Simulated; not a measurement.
## IrAs: geometry relaxation (part 1 of 3)

- system: IrAs (2 atoms in the cell)
- method: DFT with PBE, PAW plane waves, Ueff = 2.98 eV on Ir d, spin-polarised

The structure is a generated one, with these elements put on the sites of a known structure type; it need not be a known phase.

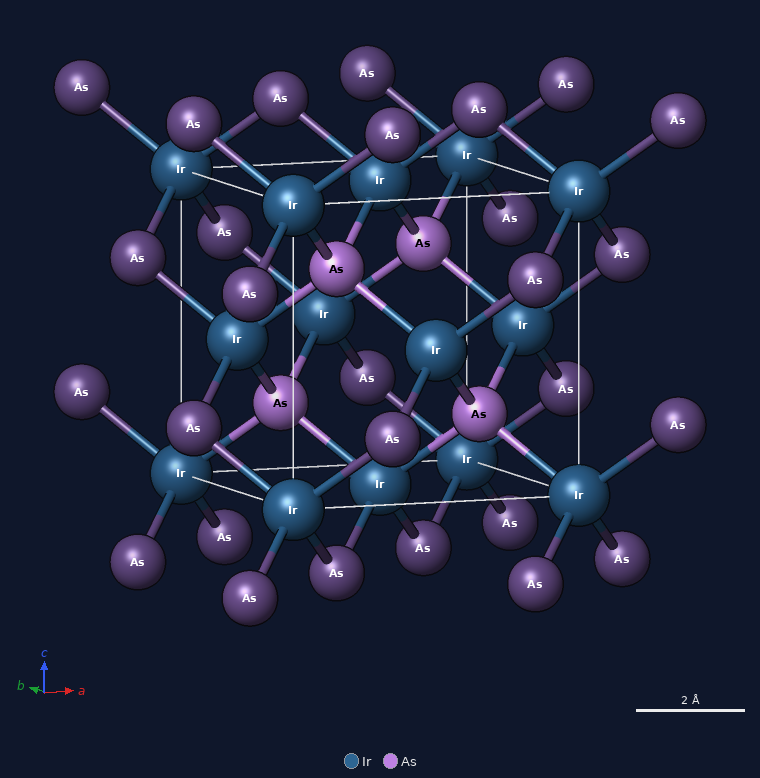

Fig. 1: The structure as given in the input (ball-and-stick view of the cell 4 times as large as that of the calculation, set on its symmetry axes, seen slightly off an axis; neighbours outside the cell are drawn fainter). Near neighbours in the crystal (not all of them lie inside the picture): Ir has 4 As at 2.46 Å; As has 4 Ir at 2.46 Å.

Input
```yaml
crystal:
  lattice:
    - [0.0, 2.84097135, 2.84097135]
    - [2.84097135, 0.0, 2.84097135]
    - [2.84097135, 2.84097135, 0.0]
  atoms:
    - { symbol: Ir, position: [0.0, 0.0, 0.0], spin: 4.0 }
    - { symbol: As, position: [0.25, 0.25, 0.25] }
kpoints:
  mp_grid: { grid: [7, 7, 7], shift: [0, 0, 0] }
magnetization:
  spin_polarized: true
scf:
  occupations: { method: gaussian, width: 0.0194 }
  lower_state_search: "off"
hamiltonian:
  pseudopotentials: { kind: paw }
  xc: pbe
  hubbard:
    projectors: all-electron-ortho-atomic
    sites: [{ species: Ir, l: d, u_eff: 2.98 }]
basis:
  ecutwfc: 420
  fft_grid_basis: typed
relax:
  max_steps: 60
  cell: { p_target: 0.0 }
  f_tol: 0.03
output:
  forces: true
  stress: true
  eigenvalues: true
  bader: true
  populations: true
  elf: true
  write_potential: true
  volumetric_format: npy
  dos:
    e_range: [-12, 8]
    de: 0.05
    projected: { site_lists: { As: [As], Ir: [Ir] } }
checkpoint:
  read: saved_state
```

Machine: 2 threads of AMD EPYC (Zen 5), 24 GiB of memory available, shared host.

Run as:
```bash
dft run input.yaml --threads 2 --pin off --max-ram 4096MiB --backend cpu --events-out ev --progress --plain --runs-dir out
```

What the program printed
```
Warning: checkpoint.read: basis.xc_grid differs: saved 1, current 2 (points along each axis for each point of the dense box; where the key is left out runs that use forces, runs that use the stress, dielectric runs by a finite field, finite-displacement phonons, runs of phonons.displacement_patterns under a GGA or a meta-GGA, phonons by method: dfpt, dielectric runs by the response, runs on support functions, runs on PAW files under a meta-GGA or a hybrid on one, runs at kind: all_electron or under a hybrid on a GGA, runs under a text's formulas of a gradient, and runs on PAW files that evaluate rPW86 or Becke's exchange or LYP's correlation can take a finer level, which can go by the root key accuracy; a number is taken as typed: the saved number, typed, holds this deck to the state's level, where the deck is accepted there); the SCF iterates at this deck's level from the saved density; a trajectory continued from that state goes on on another energy surface; basis.xc_grid: 1, typed and accepted, keeps it on the saved one
Ir: projections on atomic orbitals take those of the free atom [Kr 4d10 4f14] 5s2 5p6 5d7 6s2, of charge +0.00 (hamiltonian.pseudopotentials.projection_atoms); the dataset's partial waves leave at most 8.4e-5 of an orbital's norm unspanned inside its sphere
As: projections on atomic orbitals take those of the free atom [Ar] 3d10 4s2 4p3, of charge +0.00 (hamiltonian.pseudopotentials.projection_atoms); the dataset's partial waves leave at most 1.7e-6 of an orbital's norm unspanned inside its sphere
Engine: dft, x86_64-unknown-linux-gnu
Pseudopotentials: kind: paw
Pseudopotential: Ir, paw, valence charge 17, recommended cutoff 420 eV (normal), Ir.paw
Pseudopotential: As, paw, valence charge 15, recommended cutoff 420 eV (normal), As.paw
Functional definition: PBE
  parameter kappa = 0.804
  parameter beta = 0.06672455060314922
  exchange = pbe_x(kappa = kappa, mu = beta*pi^2/3)
  correlation = pbe_c(beta = beta)
Crystal: 2 atoms, lattice volume = 45.860 Å³
Basis set: ecut = 420 eV, 893 PW (Γ), exchange–correlation on 54×54×54 points (8 copies of the dense FFT grid, shifted against one another)
Bands: 22, of which v1, the nominal top of the filled ones, is band 16 counted from 1 (15 counted from 0)
Symmetry: 24 space group operations
Space group: F-43m (ITA 216), of the structure as read, at distance tolerance 3.6e-5 Å
Magnetic group: BNS 216.74 (UNI 1576), of the structure as read, at distance tolerance 3.6e-5 Å
k-points: 20 of 343 (time reversal used)
Non-local potential: Ir, projectors of the file, l = 0: 3, l = 1: 2, l = 2: 2, l = 3: 1
Non-local potential: As, projectors of the file, l = 0: 2, l = 1: 2, l = 2: 3, l = 3: 1
PAW form: soft (Blöchl's): semilocal exchange-correlation on the pseudo side does not see the compensation charge
PAW one-centre angular grid: Ir, 590 points (default); XC on 64 Gauss nodes
PAW one-centre angular grid: As, 590 points (default); XC on 64 Gauss nodes
Initial density: read from a saved state, or passed on in memory by an earlier SCF of this step, an earlier step, the calling program or the single point that the run made first
Starting moments: Σ|m| = 4 μB on 1 of 2 sites; this step starts from the density that it was given
Initial wavefunctions: pseudopotential atomic-orbital guess
Functional: x = pbe(κ = 0.804, μ = 0.2195149727645171), c = pbe(β = 0.06672455060314922)
iter 1 solved again at ethr=1.61e-6 eV; its pass at ethr=3.10e-3 eV (dr2=5.14e-4 eV) is discarded
SCF iter   1: F=—  HF=-16789.025089 eV  |F-HF|=—  |Δ(HF+E_count)|=         —  Δρ=2.48e-3 (↑1.91e-3 ↓2.48e-3)  dr2=6.12e-4  dr2_m=6.46e-4  M=0.014 μB ∫|m|=0.014 μB  β_m=0.30  ethr=1.61e-6  ⟨swp⟩=2.9  Hψ=6075  notcnv=0
preconditioner: auto → none  [insulator: Δε(μ)=0.216 eV  Ē_g=10.288 eV  σ=0.019 eV  W_gap=0.69  n_scr=14 (ndim 8)  ℏωp=20.5 eV  f_vac=0.047  D(μ)=3.99/eV (n_scr^D=58)  ε∞_Penn≈5.0]
SCF iter   2: F=—  HF=-16789.039794 eV  |F-HF|=—  |Δ(HF+E_count)|=   1.47e-2  Δρ=1.73e-3 (↑1.35e-3 ↓1.73e-3)  dr2=2.43e-4  dr2_m=3.23e-4  M=0.014 μB ∫|m|=0.014 μB  β_m=0.30  ethr=1.61e-6  ⟨swp⟩=2.0  Hψ=1400  notcnv=0
SCF iter   3: F=—  HF=-16789.048422 eV  |F-HF|=—  |Δ(HF+E_count)|=   8.63e-3  Δρ=1.16e-3 (↑8.86e-4 ↓1.16e-3)  dr2=1.08e-4  dr2_m=1.62e-4  M=0.014 μB ∫|m|=0.015 μB  β_m=1.00  ethr=7.60e-7  ⟨swp⟩=2.0  Hψ=1400  notcnv=0
SCF iter   4: F=—  HF=-16789.056795 eV  |F-HF|=—  |Δ(HF+E_count)|=   8.37e-3  Δρ=1.06e-4 (↑1.06e-4 ↓5.62e-5)  dr2=2.92e-6  dr2_m=1.81e-6  M=0.015 μB ∫|m|=0.016 μB  β_m=1.00  ethr=3.38e-7  ⟨swp⟩=2.0  Hψ=1560  notcnv=0
SCF iter   5: F=—  HF=-16789.056817 eV  |F-HF|=—  |Δ(HF+E_count)|=   2.19e-5  Δρ=6.90e-5 (↑6.90e-5 ↓5.82e-5)  dr2=5.66e-7  dr2_m=1.34e-6  M=0.018 μB ∫|m|=0.018 μB  β_m=1.00  ethr=9.11e-9  ⟨swp⟩=2.0  Hψ=1241  notcnv=0
SCF iter   6: F=—  HF=-16789.056825 eV  |F-HF|=—  |Δ(HF+E_count)|=   8.57e-6  Δρ=6.31e-5 (↑6.03e-5 ↓6.31e-5)  dr2=5.34e-8  dr2_m=1.58e-6  M=0.020 μB ∫|m|=0.020 μB  β_m=1.00  ethr=3.13e-10  ⟨swp⟩=5.8  Hψ=5068  notcnv=0
SCF iter   7: F=—  HF=-16789.056833 eV  |F-HF|=—  |Δ(HF+E_count)|=   7.46e-6  Δρ=6.79e-5 (↑6.79e-5 ↓6.38e-5)  dr2=1.17e-8  dr2_m=1.82e-6  M=0.023 μB ∫|m|=0.023 μB  β_m=1.00  ethr=1.67e-10  ⟨swp⟩=8.3  Hψ=5267  notcnv=0
SCF iter   8: F=—  HF=-16789.056840 eV  |F-HF|=—  |Δ(HF+E_count)|=   7.71e-6  Δρ=6.78e-5 (↑6.78e-5 ↓6.65e-5)  dr2=3.43e-9  dr2_m=1.89e-6  M=0.026 μB ∫|m|=0.026 μB  β_m=1.00  ethr=3.65e-11  ⟨swp⟩=8.1  Hψ=5111  notcnv=0
SCF iter   9: F=—  HF=-16789.056848 eV  |F-HF|=—  |Δ(HF+E_count)|=   7.92e-6  Δρ=6.55e-5 (↑6.55e-5 ↓6.37e-5)  dr2=8.04e-9  dr2_m=1.75e-6  M=0.029 μB ∫|m|=0.029 μB  β_m=1.00  ethr=1.07e-11  ⟨swp⟩=8.4  Hψ=5256  notcnv=0
SCF iter  10: F=—  HF=-16789.056856 eV  |F-HF|=—  |Δ(HF+E_count)|=   7.73e-6  Δρ=5.91e-5 (↑5.91e-5 ↓5.77e-5)  dr2=5.14e-9  dr2_m=1.43e-6  M=0.031 μB ∫|m|=0.032 μB  β_m=1.00  ethr=1.07e-11  ⟨swp⟩=8.1  Hψ=5064  notcnv=0
SCF iter  11: F=—  HF=-16789.056863 eV  |F-HF|=—  |Δ(HF+E_count)|=   7.08e-6  Δρ=5.02e-5 (↑5.01e-5 ↓5.02e-5)  dr2=2.38e-10  dr2_m=1.06e-6  M=0.033 μB ∫|m|=0.033 μB  β_m=1.00  ethr=1.07e-11  ⟨swp⟩=7.8  Hψ=4788  notcnv=0
SCF iter  12: F=—  HF=-16789.056869 eV  |F-HF|=—  |Δ(HF+E_count)|=   6.10e-6  Δρ=4.27e-5 (↑4.07e-5 ↓4.27e-5)  dr2=3.90e-9  dr2_m=7.31e-7  M=0.035 μB ∫|m|=0.035 μB  β_m=1.00  ethr=1.00e-12  ⟨swp⟩=7.9  Hψ=4991  notcnv=0
SCF iter  13: F=—  HF=-16789.056874 eV  |F-HF|=—  |Δ(HF+E_count)|=   4.98e-6  Δρ=3.45e-5 (↑3.35e-5 ↓3.45e-5)  dr2=1.61e-9  dr2_m=4.86e-7  M=0.036 μB ∫|m|=0.036 μB  β_m=1.00  ethr=1.00e-12  ⟨swp⟩=7.5  Hψ=4743  notcnv=0
SCF iter  14: F=—  HF=-16789.056878 eV  |F-HF|=—  |Δ(HF+E_count)|=   3.91e-6  Δρ=2.76e-5 (↑2.76e-5 ↓2.76e-5)  dr2=1.16e-10  dr2_m=3.20e-7  M=0.037 μB ∫|m|=0.037 μB  β_m=1.00  ethr=1.00e-12  ⟨swp⟩=7.8  Hψ=4905  notcnv=0
SCF iter  15: F=—  HF=-16789.056881 eV  |F-HF|=—  |Δ(HF+E_count)|=   2.97e-6  Δρ=2.38e-5 (↑2.13e-5 ↓2.38e-5)  dr2=6.54e-9  dr2_m=2.13e-7  M=0.037 μB ∫|m|=0.037 μB  β_m=0.30  ethr=1.00e-12  ⟨swp⟩=7.3  Hψ=4507  notcnv=0
Mixer restart at iter 15: flushing history
spin-set hold released at iteration 15 (site moments contracting): the magnetisation degrees of freedom join the quasi-Newton model from the next iteration; the mixer history was flushed
SCF iter  16: F=—  HF=-16789.056883 eV  |F-HF|=—  |Δ(HF+E_count)|=   2.12e-6  Δρ=2.96e-5 (↑2.91e-5 ↓2.96e-5)  dr2=5.20e-10  dr2_m=3.61e-7  M=0.038 μB ∫|m|=0.038 μB  β_m=0.44  ethr=1.00e-12  ⟨swp⟩=6.8  Hψ=3987  notcnv=0
SCF iter  17: F=—  HF=-16789.056888 eV  |F-HF|=—  |Δ(HF+E_count)|=   4.37e-6  Δρ=3.66e-5 (↑2.26e-5 ↓3.66e-5)  dr2=1.83e-7  dr2_m=3.64e-7  M=0.039 μB ∫|m|=0.039 μB  β_m=0.74  ethr=1.00e-12  ⟨swp⟩=8.4  Hψ=5188  notcnv=0
SCF iter  18: F=—  HF=-16789.056889 eV  |F-HF|=—  |Δ(HF+E_count)|=   1.71e-6  Δρ=3.88e-5 (↑3.88e-5 ↓2.19e-5)  dr2=2.85e-6  dr2_m=4.13e-8  M=0.039 μB ∫|m|=0.039 μB  β_m=0.53  ethr=1.00e-12  ⟨swp⟩=4.0  Hψ=2382  notcnv=0  recentre
iter 19 did not close the SCF: its close was put off for a magnetic moment that had not settled (scf_convergence_deferred on its scf_iter line)
SCF iter  19: F=-16789.056889 eV  HF=-16789.056889 eV  |F-HF|=7.03e-9  |Δ(HF+E_count)|=   4.94e-7  Δρ=3.51e-6 (↑3.07e-6 ↓3.51e-6)  dr2=2.11e-10  dr2_m=4.49e-9  M=0.039 μB ∫|m|=0.039 μB  β_m=0.77  ethr=1.00e-12  ⟨swp⟩=4.0  Hψ=4826  notcnv=0
iter 20 did not close the SCF: its close was put off for a magnetic moment that had not settled (scf_convergence_deferred on its scf_iter line)
SCF iter  20: F=-16789.056889 eV  HF=-16789.056889 eV  |F-HF|=9.57e-10  |Δ(HF+E_count)|=   9.74e-9  Δρ=1.24e-6 (↑1.10e-6 ↓1.24e-6)  dr2=2.07e-11  dr2_m=5.72e-10  M=0.039 μB ∫|m|=0.039 μB  β_m=0.88  ethr=1.00e-12  ⟨swp⟩=4.1  Hψ=4099  notcnv=0
SCF iter  21: F=-16789.056889 eV  HF=-16789.056889 eV  |F-HF|=7.28e-12  |Δ(HF+E_count)|=   1.58e-9  Δρ=9.96e-8 (↑9.72e-8 ↓9.96e-8)  dr2=7.57e-14  dr2_m=4.06e-12  M=0.039 μB ∫|m|=0.039 μB  ethr=1.00e-12  ⟨swp⟩=4.0  Hψ=4178  notcnv=0
SCF 1 converged in 21 iterations: F = -16789.056889 eV  dr2 = 7.57e-14
  greatest PAW one-centre occupation: 1.000 electrons in one spin orbital (limit 2), on the Ir atom at site 0 (counted from 0), in its partial waves of l = 0
relax step   1: F+E_penalty+E_count = -16789.05688874 eV  Δ(F+E_penalty+E_count) = +0.000e0 eV  max|allowed force component| = 7.286e-17 eV/Å  Δτ_max = 0.0000 Å  P = -10.126 GPa  Ω = 45.860 Å³  (21 SCF iters, accepted)
Crystal: 2 atoms, lattice volume = 40.372 Å³
Basis set: ecut = 420 eV, 749 PW (Γ), exchange–correlation on 54×54×54 points (8 copies of the dense FFT grid, shifted against one another)
Initial density: handed on by an earlier stage of this run
Initial wavefunctions: those handed on with the density
iter 1 solved again at ethr=3.48e-5 eV; its pass at ethr=3.10e-3 eV (dr2=1.11e-2 eV) is discarded
```

The run behind this (2 atoms in its input) took 15 s (wall time) on 2 threads of AMD EPYC 9B45 (Zen 5). The machine was shared with other jobs. The program was a development build.
